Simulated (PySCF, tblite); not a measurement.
# C₆H₁₄BNO₂: geometry, infrared bands and NMR shifts

Wanted: the infrared bands and NMR shifts of C₆H₁₄BNO₂ (`CB(NC=O)OC(C)(C)C`), by calculation.

The runs use tblite 0.8.0 and PySCF 2.14.0, with density-fitted response routines of our own; the level of theory stands in each step. All values are computed, except where a source is named. Atoms are numbered from 0 throughout.

### Step 1. Starting geometry

24 atoms, charge 0, multiplicity 1; geometry from: force field or distance geometry start.

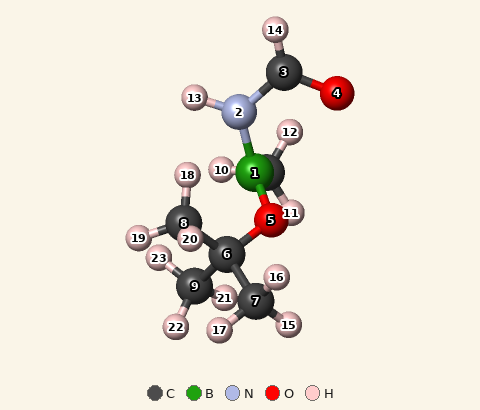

The starting geometry (carbon dark grey, boron green, nitrogen light blue, oxygen red, hydrogen pink), atoms numbered.

### Step 2. Optimising the geometry with GFN2-xTB

Job settings and geometry (Å):

```
{"job": {"kind": "relax", "xc": "GFN2-xTB", "basis": "xTB"}, "charge": 0, "multiplicity": 1}
C      1.909500    -1.782600     0.217100
B      1.165100    -0.349800     0.181900
N      2.025800     0.754300    -0.402300
C      2.878000     1.549500     0.435100
O      2.844100     1.207500     1.682100
O     -0.030400    -0.060800     0.916900
C     -1.183100     0.061800     0.199400
C     -2.299200     0.375900     1.202600
C     -1.216100     1.201800    -0.779400
C     -1.540300    -1.220500    -0.490900
H      1.883000    -2.135100    -0.840000
H      1.403200    -2.470500     0.932000
H      2.975100    -1.662700     0.469600
H      2.004600     0.984700    -1.438500
H      3.490600     2.344000     0.072800
H     -2.286500    -0.448200     1.953100
H     -2.058100     1.368300     1.646300
H     -3.234900     0.410600     0.611500
H     -0.254700     1.693100    -0.952400
H     -1.670400     0.835200    -1.718000
H     -1.931300     2.007700    -0.404700
H     -1.235800    -2.093200     0.111300
H     -2.634600    -1.236700    -0.620800
H     -1.015400    -1.314700    -1.476700
```

The run is started by

```console
OMP_NUM_THREADS=1 python probes_run.py task.json out
```

One launch serves the whole session: the jobs run in the order shown.

The log of the run:

```text
step      E/eV     max force
  0    -878.03808    6.660
  1    -878.77049    5.366
  2    -879.01721    1.745
  3    -879.14138    0.861
  4    -879.26670    0.558
  5    -879.29401    0.450
  6    -879.34837    0.490
  7    -879.37393    0.447
  8    -879.40025    0.403
  9    -879.41690    0.359
 10    -879.43466    0.259
 11    -879.44963    0.289
 12    -879.46168    0.257
 13    -879.47080    0.190
 14    -879.48099    0.259
 15    -879.49334    0.277
 16    -879.50681    0.282
 17    -879.52046    0.271
 18    -879.53566    0.283
 19    -879.55438    0.385
 20    -879.57703    0.416
 21    -879.60227    0.327
 22    -879.63098    0.419
 23    -879.66778    0.444
 24    -879.71172    0.484
 25    -879.74697    0.518
 26    -879.76672    0.477
 27    -879.77032    0.721
 28    -879.79332    0.390
 29    -879.80721    0.265
 30    -879.82567    0.314
 31    -879.83982    0.339
 32    -879.85682    0.376
 33    -879.87407    0.346
 34    -879.88678    0.274
 35    -879.89520    0.291
 36    -879.90243    0.218
 37    -879.91453    0.221
 38    -879.92508    0.298
 39    -879.94515    0.377
 40    -879.96286    0.364
 41    -879.98029    0.279
 42    -879.99308    0.294
 43    -880.00494    0.346
 44    -880.01657    0.294
 45    -880.02617    0.220
 46    -880.03409    0.184
 47    -880.04099    0.236
 48    -880.04763    0.241
 49    -880.05465    0.180
 50    -880.06050    0.174
 51    -880.06737    0.199
 52    -880.07623    0.264
 53    -880.08517    0.264
 54    -880.09178    0.183
 55    -880.09724    0.223
 56    -880.10321    0.205
 57    -880.11144    0.204
 58    -880.12141    0.220
 59    -880.12779    0.239
 60    -880.13561    0.251
 61    -880.14546    0.239
 62    -880.15710    0.282
 63    -880.16793    0.253
 64    -880.16030    0.633
 65    -880.17965    0.159
 66    -880.18341    0.134
 67    -880.19208    0.136
 68    -880.19480    0.122
 69    -880.20019    0.127
 70    -880.20277    0.093
 71    -880.20494    0.081
 72    -880.20671    0.082
 73    -880.20864    0.087
 74    -880.21045    0.087
 75    -880.21238    0.082
 76    -880.21420    0.087
 77    -880.21577    0.080
 78    -880.21702    0.087
 79    -880.21827    0.084
 80    -880.21977    0.115
 81    -880.22204    0.121
 82    -880.22359    0.111
 83    -880.22549    0.089
 84    -880.22748    0.097
 85    -880.23004    0.115
 86    -880.23286    0.107
 87    -880.23573    0.104
 88    -880.23839    0.104
 89    -880.24107    0.122
 90    -880.24330    0.206
 91    -880.24498    0.140
 92    -880.24679    0.086
 93    -880.24869    0.129
 94    -880.25025    0.103
 95    -880.25222    0.120
 96    -880.25379    0.101
 97    -880.25509    0.077
 98    -880.25656    0.102
 99    -880.25828    0.104
100    -880.26021    0.091
101    -880.26185    0.106
102    -880.26364    0.088
103    -880.26541    0.122
104    -880.26791    0.117
105    -880.26996    0.225
106    -880.27174    0.109
107    -880.27286    0.087
108    -880.27437    0.110
109    -880.27582    0.112
110    -880.27750    0.090
111    -880.27912    0.146
112    -880.28133    0.114
113    -880.28460    0.160
114    -880.28797    0.156
115    -880.28929    0.520
116    -880.29180    0.289
117    -880.29348    0.163
118    -880.29514    0.079
119    -880.29664    0.183
120    -880.29757    0.133
121    -880.29884    0.084
122    -880.29967    0.061
123    -880.30066    0.066
124    -880.30138    0.052
125    -880.30192    0.081
126    -880.30238    0.066
127    -880.30287    0.122
128    -880.30342    0.047
129    -880.30410    0.085
130    -880.30514    0.113
131    -880.30656    0.151
132    -880.30819    0.175
133    -880.30992    0.098
134    -880.31132    0.148
135    -880.31209    0.239
136    -880.31322    0.100
137    -880.31400    0.063
138    -880.31477    0.053
139    -880.31540    0.060
140    -880.31603    0.084
141    -880.31664    0.047
142    -880.31719    0.053
143    -880.31784    0.066
144    -880.31887    0.082
145    -880.32032    0.108
146    -880.32157    0.145
147    -880.32270    0.077
148    -880.32358    0.052
149    -880.32443    0.087
150    -880.32476    0.053
151    -880.32502    0.039
152    -880.32512    0.030
153    -880.32524    0.018
154    -880.32540    0.020
155    -880.32553    0.023
156    -880.32564    0.024
157    -880.32575    0.024
158    -880.32591    0.030
159    -880.32611    0.038
160    -880.32638    0.035
161    -880.32673    0.058
162    -880.32712    0.040
163    -880.32754    0.081
164    -880.32795    0.053
165    -880.32846    0.046
166    -880.32900    0.047
167    -880.32943    0.042
168    -880.32983    0.042
169    -880.33023    0.036
170    -880.33064    0.041
171    -880.33115    0.051
172    -880.33178    0.045
173    -880.33247    0.060
174    -880.33315    0.064
175    -880.33392    0.061
176    -880.33489    0.060
177    -880.33608    0.073
178    -880.33738    0.074
179    -880.33868    0.088
180    -880.33982    0.083
181    -880.34098    0.063
182    -880.34198    0.055
183    -880.34260    0.104
184    -880.34362    0.064
185    -880.34432    0.049
186    -880.34509    0.041
187    -880.34542    0.037
188    -880.34582    0.033
189    -880.34607    0.030
190    -880.34629    0.048
191    -880.34657    0.042
192    -880.34700    0.040
193    -880.34742    0.037
194    -880.34785    0.047
195    -880.34845    0.053
196    -880.34928    0.058
197    -880.35030    0.072
198    -880.35123    0.063
199    -880.35208    0.078
200    -880.35289    0.084
201    -880.35373    0.067
202    -880.35458    0.048
203    -880.35531    0.052
204    -880.35596    0.057
205    -880.35669    0.072
206    -880.35760    0.060
207    -880.35855    0.084
208    -880.35943    0.058
209    -880.36022    0.057
210    -880.36063    0.073
211    -880.36110    0.053
212    -880.36150    0.037
213    -880.36185    0.024
214    -880.36197    0.022
215    -880.36215    0.028
216    -880.36233    0.041
217    -880.36256    0.050
218    -880.36283    0.056
219    -880.36314    0.050
220    -880.36345    0.041
221    -880.36377    0.036
222    -880.36402    0.035
223    -880.36423    0.031
224    -880.36439    0.025
225    -880.36456    0.023
226    -880.36469    0.034
227    -880.36486    0.024
228    -880.36502    0.026
229    -880.36521    0.029
230    -880.36539    0.030
231    -880.36559    0.036
232    -880.36577    0.035
233    -880.36601    0.031
234    -880.36626    0.024
235    -880.36639    0.025
236    -880.36651    0.024
237    -880.36661    0.021
238    -880.36672    0.019
239    -880.36682    0.015
240    -880.36687    0.028
241    -880.36692    0.016
242    -880.36696    0.014
243    -880.36700    0.015
244    -880.36706    0.015
245    -880.36710    0.013
246    -880.36713    0.009
```

Hardware: 1 thread of Arm Neoverse N1, shared host.

Relaxation path: (not every step is listed)

```csv
step,energy from step 0 (eV),largest force (eV/Å)
0,0.0000,6.6597
1,-0.7324,5.3664
2,-0.9791,1.7449
3,-1.1033,0.8611
4,-1.2286,0.5582
5,-1.2559,0.4500
6,-1.3103,0.4898
7,-1.3358,0.4469
8,-1.3622,0.4033
31,-1.8017,0.3390
54,-2.0537,0.1834
77,-2.1777,0.0804
100,-2.2221,0.0913
123,-2.2626,0.0660
146,-2.2835,0.1453
169,-2.2921,0.0356
192,-2.3089,0.0401
215,-2.3241,0.0278
238,-2.3286,0.0188
241,-2.3288,0.0161
242,-2.3289,0.0140
243,-2.3289,0.0151
244,-2.3290,0.0154
245,-2.3290,0.0130
246,-2.3290,0.0095
```

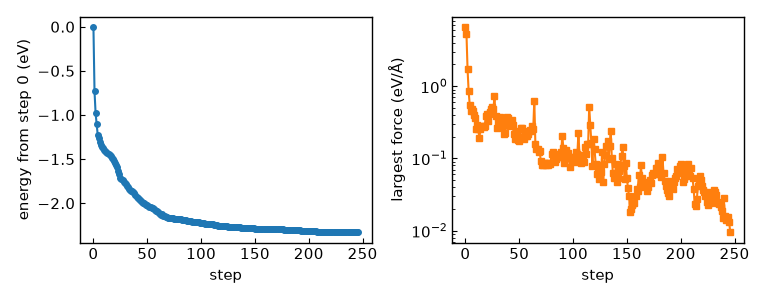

Energy and largest force along the relaxation.

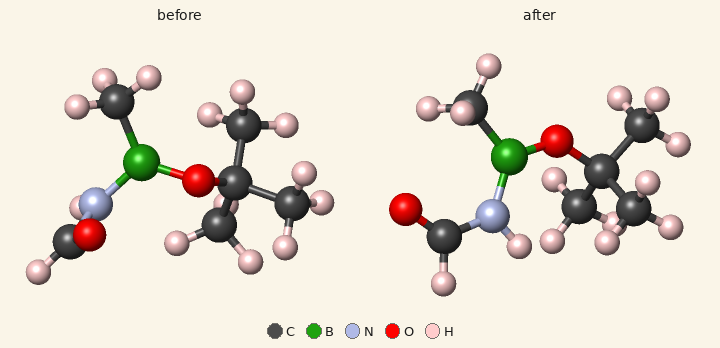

Before and after, at one scale.

Close pairs (by a distance rule), those that changed most:

```csv
bond,before (Å),after (Å),change (Å)
B1–O5,1.433,1.332,-0.101
C3–O4,1.293,1.201,-0.093
N2–C3,1.435,1.359,-0.076
O5–C6,1.363,1.423,+0.060
B1–N2,1.517,1.462,-0.055
C8–H20,1.141,1.087,-0.053
N2–H13,1.062,1.009,-0.053
C3–H14,1.067,1.112,+0.045
```

The end geometry stands in the next job.

### Step 3. Vibrational analysis with GFN2-xTB

Job settings and geometry (Å):

```
{"job": {"kind": "ir", "xc": "GFN2-xTB", "basis": "xTB"}, "charge": 0, "multiplicity": 1}
C      2.286097    -1.606161     0.326182
B      1.194477    -0.461640     0.250914
N      1.581889     0.928983     0.483824
C      2.827038     1.420783     0.717763
O      3.852848     0.798383     0.761925
O     -0.055115    -0.831555    -0.023483
C     -1.280813    -0.126790    -0.188108
C     -1.692295     0.562103     1.118162
C     -1.186699     0.879475    -1.341187
C     -2.319271    -1.201226    -0.541229
H      3.061958    -1.452503    -0.419106
H      1.849798    -2.588464     0.171338
H      2.794139    -1.601732     1.286743
H      0.857630     1.631630     0.476658
H      2.813019     2.521976     0.871607
H     -1.712069    -0.167241     1.924429
H     -1.000234     1.353202     1.395234
H     -2.684071     0.994036     1.010767
H     -0.505651     1.695254    -1.113102
H     -0.826990     0.375932    -2.235601
H     -2.169176     1.297911    -1.545822
H     -2.370129    -1.939357     0.254513
H     -3.300678    -0.756136    -0.676919
H     -2.027437    -1.707098    -1.457549
```

The log of the run:

```text
mode    cm-1     km/mol
  1      35.8      1.91
  2      48.5      8.72
  3     102.0      0.85
  4     116.7      1.11
  5     122.4      0.14
  6     151.0      4.67
  7     175.9      0.69
  8     193.1      7.42
  9     215.4      3.56
 10     226.7      4.90
 11     256.8      1.77
 12     273.7      0.55
 13     340.2      0.21
 14     376.8      0.41
 15     406.4      3.24
 16     432.6      3.03
 17     499.9     16.62
 18     524.0      5.49
 19     653.2     79.06
 20     669.5     15.57
 21     738.2      8.72
 22     791.4      7.86
 23     866.4      5.86
 24     873.9     87.91
 25     938.7     12.27
 26     941.8      1.23
 27     945.1      1.66
 28     955.8      0.67
 29     956.6      1.65
 30    1028.9      1.69
 31    1029.1      0.59
 32    1122.3     98.52
 33    1187.2    178.72
 34    1203.1     96.34
 35    1238.8    164.32
 36    1239.8     45.45
 37    1307.3    192.67
 38    1367.6    759.06
 39    1388.6     67.24
 40    1395.3     26.27
 41    1397.1      8.59
 42    1417.9      7.69
 43    1422.0     29.96
 44    1469.2      0.06
 45    1476.2      1.47
 46    1482.7      1.60
 47    1485.9      0.41
 48    1486.4      0.03
 49    1487.5      2.36
 50    1489.8      8.00
 51    1505.4      5.82
 52    1784.6    531.17
 53    2707.9    191.26
 54    3033.5      0.97
 55    3036.6     14.61
 56    3037.0     20.49
 57    3037.7     27.45
 58    3042.1     20.51
 59    3044.8     11.58
 60    3045.9     18.32
 61    3049.9     62.75
 62    3050.3     56.84
 63    3053.1      5.03
 64    3053.3     13.01
 65    3054.3     55.55
 66    3442.3      3.52
```

Which atoms move in the most intense modes:

```csv
cm⁻¹,km/mol,atoms
1122,98.5,"B1 52 %, N2 14 %"
1187,178.7,"H13 44 %, B1 17 %, N2 13 %"
1203,96.3,C6 45 %
1239,164.3,C6 52 %
1307,192.7,"B1 39 %, O5 31 %, N2 12 %"
1368,759.1,"H13 32 %, N2 27 %, B1 17 %"
1785,531.2,"C3 62 %, O4 35 %"
2708,191.3,H14 94 %
```

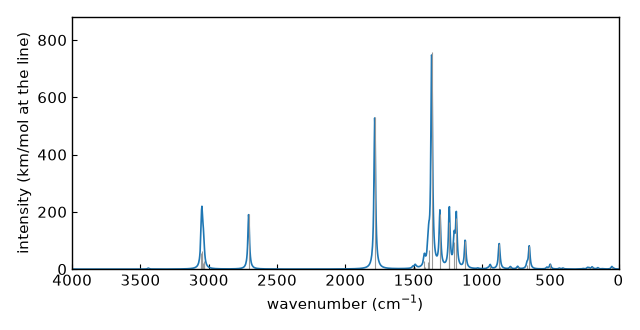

The infrared spectrum from these modes, unscaled. Lines are broadened to a width of 14 cm⁻¹ (Lorentzian).

### Step 4. Nuclear shieldings: PBE0/pcSseg-1

Same as in step 3 but for these lines:

```diff
@@ -1,2 +1,2 @@
-{"job": {"kind": "ir", "xc": "GFN2-xTB", "basis": "xTB"}, "charge": 0, "multiplicity": 1}
+{"job": {"kind": "nmr", "xc": "PBE0", "basis": "pcSseg-1"}, "charge": 0, "multiplicity": 1}
 C      2.286097    -1.606161     0.326182
```

Level: GIAO PBE0/pcSseg-1 NMR shielding, non-relativistic, gas phase.

The log of the run:

```text
coarse grid: 19520 points
cycle   1  E = -466.3217385897  dE =  1.332e+00  |g| = 1.066e+00  |ddm| = 4.104e+00
cycle   2  E = -465.7477967559  dE =  5.739e-01  |g| = 2.013e+00  |ddm| = 2.538e+00
cycle   3  E = -466.5304062591  dE = -7.826e-01  |g| = 3.354e-01  |ddm| = 1.962e+00
cycle   4  E = -466.5527637179  dE = -2.236e-02  |g| = 8.990e-02  |ddm| = 2.821e-01
cycle   5  E = -466.5539791942  dE = -1.215e-03  |g| = 3.758e-02  |ddm| = 7.387e-02
cycle   6  E = -466.5542504411  dE = -2.712e-04  |g| = 7.318e-03  |ddm| = 2.835e-02
cycle   7  E = -466.5542596079  dE = -9.167e-06  |g| = 2.763e-03  |ddm| = 6.495e-03
final grid: 187072 points
cycle   8  E = -466.6319784878  dE = -6.343e-05  |g| = 1.893e-02  |ddm| = 4.934e-02
cycle   9  E = -466.6318384071  dE =  1.401e-04  |g| = 3.333e-02  |ddm| = 3.243e-02
cycle  10  E = -466.6320462289  dE = -2.078e-04  |g| = 4.019e-03  |ddm| = 2.195e-02
cycle  11  E = -466.6320495097  dE = -3.281e-06  |g| = 6.029e-04  |ddm| = 3.022e-03
cycle  12  E = -466.6320495586  dE = -4.888e-08  |g| = 3.005e-04  |ddm| = 6.300e-04
cycle  13  E = -466.6320495755  dE = -1.687e-08  |g| = 4.962e-05  |ddm| = 2.508e-04
cycle  14  E = -466.6320495760  dE = -4.804e-10  |g| = 1.859e-05  |ddm| = 5.577e-05
converged SCF energy = -466.6320495760

GIAO shielding tensors (ppm)
atom      isotropic    diamagn.    paramagn.     s11        s22        s33       span
  0 C      179.570     254.894     -75.324    172.950    175.376    190.383     17.433
  1 B       70.214     197.696    -127.482     39.448     75.124     96.070     56.621
  2 N      100.637     334.142    -233.505    -18.187    159.292    160.806    178.994
  3 C       22.279     242.167    -219.888    -80.349     54.985     92.202    172.551
  4 O     -144.706     397.465    -542.171   -505.338   -256.260    327.479    832.817
  5 O      155.006     400.258    -245.253     71.246    119.546    274.224    202.978
  6 C      111.819     239.500    -127.681     88.408     92.172    154.877     66.469
  7 C      155.787     250.998     -95.211    139.134    143.907    184.320     45.186
  8 C      155.793     251.330     -95.537    138.824    144.474    184.082     45.258
  9 C      151.426     247.899     -96.472    129.622    139.278    185.378     55.756
 10 H       30.770      31.833      -1.063     26.790     28.982     36.539      9.749
 11 H       31.515      32.974      -1.459     26.501     30.800     37.244     10.743
 12 H       30.845      31.609      -0.764     26.861     29.173     36.501      9.640
 13 H       26.183      38.995     -12.812     21.632     26.948     29.969      8.337
 14 H       23.096      25.325      -2.229     18.606     23.811     26.870      8.265
 15 H       30.211      32.244      -2.034     27.405     27.868     35.358      7.953
 16 H       30.246      34.021      -3.775     25.914     30.217     34.608      8.694
 17 H       30.499      31.848      -1.350     26.800     28.178     36.518      9.718
 18 H       30.159      34.336      -4.177     25.829     30.167     34.482      8.653
 19 H       30.238      32.623      -2.385     27.575     27.801     35.340      7.765
 20 H       30.494      32.087      -1.593     26.759     28.236     36.486      9.727
 21 H       30.028      30.943      -0.915     26.867     27.905     35.311      8.444
 22 H       30.786      30.826      -0.041     27.156     28.460     36.741      9.586
 23 H       30.027      30.991      -0.964     26.858     27.933     35.289      8.432
```

Run time: 1.8 min. Hardware: 1 thread of Arm Neoverse N1, shared host; peak memory 1.1 GiB.

Shifts follow as δ = σ(reference) − σ, with reference shieldings (ppm) from runs at the same level and on the same kind of geometry: ¹H TMS 31.72, ¹³C TMS 186.9, ¹⁵N NH3 267.7, ¹⁷O H2O 336.1, ¹¹B BF3·OEt2 100.1. The references are single molecules in the gas phase, so shifts against H2O, NH3, PH3, H3PO4 or CFCl3 are not on the usual liquid scales and can be off by tens of ppm. Atoms listed in one row are averaged.

```csv
atoms,environment,σ (ppm),δ (ppm),δ scaled to CDCl3
C3,amide carbonyl carbon,22.3,164.6,158.8
C6,fully substituted sp3 carbon bonded to O,111.8,75.1,71.4
"C7, C8, C9",methyl carbon,154.3,32.6,29.9
C0,methyl carbon bonded to B,179.6,7.4,5.3
H14,hydrogen on an amide carbonyl carbon,23.10,8.62,8.23
H13,hydrogen on an amide-type nitrogen,26.18,5.53,–
"H15, H16, H17, H18, H19 and 4 more",hydrogen on a methyl carbon,30.30,1.42,1.44
"H10, H11, H12",hydrogen on a methyl carbon bonded to B,31.04,0.67,0.74
B1,"boron bonded to C, N, O",70.2,29.9,–
N2,amide-type nitrogen,100.6,167.1,–
O4,amide-type carbonyl oxygen,-144.7,480.8,–
O5,"oxygen bonded to C, B",155.0,181.1,–
```

The scaled column applies a straight-line fit of computed shieldings to shifts measured in CDCl3 (root-mean-square error 0.16 ppm for H, 1.9 ppm for C).

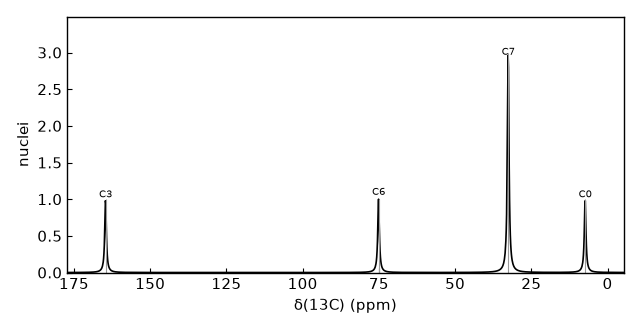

¹³C lines at the computed shifts, without couplings. Lines are broadened to a width of 0.63 ppm (Lorentzian).

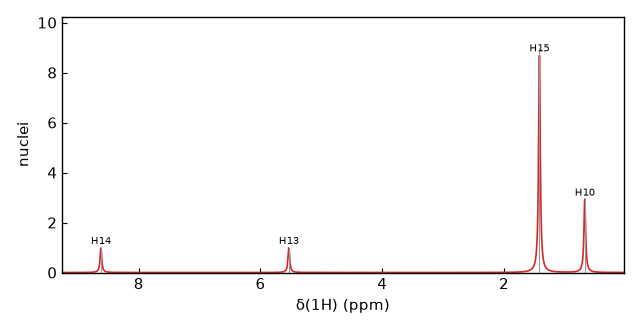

¹H lines at the computed shifts, without couplings. Lines are broadened to a width of 0.03 ppm (Lorentzian).

Charges from the same density, by scheme (e):

```csv
atoms,Mulliken,IAO,Hirshfeld,ESP fit
C0,-0.50,-0.59,-0.21,-0.87
B1,0.59,0.42,0.24,0.95
N2,-0.53,-0.42,-0.16,-0.76
C3,0.38,0.33,0.15,0.55
O4,-0.40,-0.45,-0.25,-0.50
O5,-0.47,-0.38,-0.15,-0.67
C6,-0.23,0.24,0.11,0.86
"C7, C8, C9",-0.18,-0.42,-0.12,-0.60
```

IAO charges:

C0 -0.59; B1 0.42; N2 -0.42; C3 0.33; O4 -0.45; O5 -0.38; C6 0.24; C7 -0.43; C8 -0.43; C9 -0.42; H10 0.17; H11 0.15; H12 0.16; H13 0.26; H14 0.09; H15 0.15; H16 0.13; H17 0.15; H18 0.13; H19 0.15; H20 0.15; H21 0.15; H22 0.14; H23 0.15

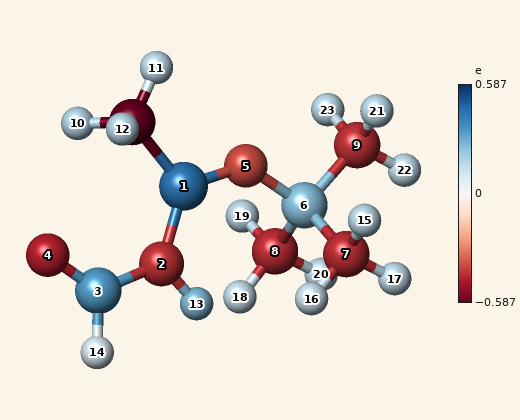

IAO charges, as colours on the atoms.

Mayer bond orders: C0–B1 1.05, B1–N2 0.98, N2–C3 1.15, C3–O4 1.97, B1–O5 1.22, O5–C6 0.79, C6–C7 1.02, C6–C8 1.02, C6–C9 1.02.

### Step 5. What came out

| quantity | value |
| --- | --- |
| strongest single infrared mode (GFN2-xTB) | 1368 cm⁻¹, 759 km/mol |
| zero-point energy (GFN2-xTB) | 125.7 kcal/mol |
| ¹³C shifts against TMS (PBE0/pcSseg-1, means over atoms taken as alike) | 164.6, 75.1, 32.6, 7.4 ppm |
| ¹H shifts against TMS (PBE0/pcSseg-1, means over atoms taken as alike) | 8.62, 5.53, 1.42, 0.67 ppm |
| ¹¹B shifts against BF3·OEt2 (PBE0/pcSseg-1) | 29.9 ppm |
| ¹⁵N shifts against NH3 (PBE0/pcSseg-1) | 167.1 ppm |
| ¹⁷O shifts against H2O (PBE0/pcSseg-1) | 480.8, 181.1 ppm |

What this shows: The optimisation took 246 steps and gained 2.329 eV; among the close pairs (by a distance rule), B1–O5 changed most, from 1.433 to 1.332 Å. All 66 modes are real, so the xTB geometry is a minimum. The strongest single mode, at 1368 cm⁻¹, is carried by H13, N2, B1. Unscaled tight-binding wavenumbers are off by several per cent, some by more. Its intensities can rank the bands wrongly. C3 (amide carbonyl carbon) lies farthest downfield among carbon, at 164.6 ppm; it is a carbonyl in resonance with an O or N lone pair, the region of acids, esters and amides. At PBE0/pcSseg-1: Shielding is most anisotropic at O4 (span 833 ppm, paramagnetic term -542 ppm).
